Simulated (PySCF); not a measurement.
```xyz
11

F     0.3431    2.5362   -0.7864
Si    0.1337    0.9489   -1.0994
Si    1.4971   -0.4087    0.2644
C    -0.1167   -0.9914    0.9939
Si   -1.5471   -0.1124    0.1941
H     0.0249    1.0524   -2.5552
H     2.4167   -1.4305   -0.2654
H     2.3405    0.4610    1.1059
H    -0.2013   -1.6672    1.8342
H    -2.5551    0.5247    1.0570
H    -2.3304   -0.9103   -0.7690
```

Geometry: GFN2-xTB.

Level of theory: UKS B3LYP, pcH-1 on C F H Si, non-relativistic, mean-field spin-orbit, GIAO in PySCF.

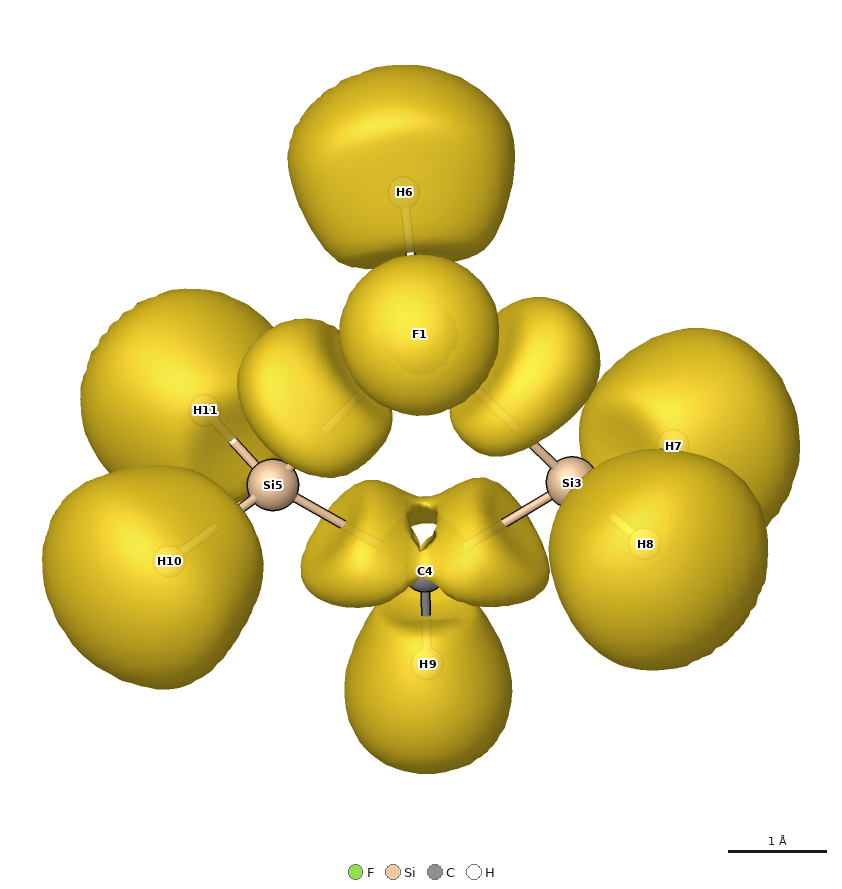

CH$_{6}$FSi$_{3}$ (SMILES F[SiH]1[SiH2][CH][SiH2]1) (doublet). Isosurface of the electron localisation function at 0.75 (yellow), seen at a tilt. Core shells and regions of very low density are left out.

Identify the bonds, lone pairs and shells in this picture.

Answer. The ELF exceeds this value in two regions between bonded Si–Si atoms (shared pairs), six regions around hydrogen nuclei, one region on C in which the atom's valence shell and bonds are merged and one region wrapped around F (its lone pairs, merged into a ring or cap).

Values along some short contacts:
Si–F (1.63 Å): the ELF peaks at about 0.85 in the valence shell of F, 0.6 Å from its nucleus, and is about 0.55 at the midpoint. C–Si (1.86 Å): the ELF peaks at about 0.95 between the atoms (a shared electron pair).

The PySCF run behind this (11 atoms in its input) needed 38 s of wall time on one thread of Arm Neoverse V2, with a peak memory of 0.79 GiB. The host was shared with other jobs.
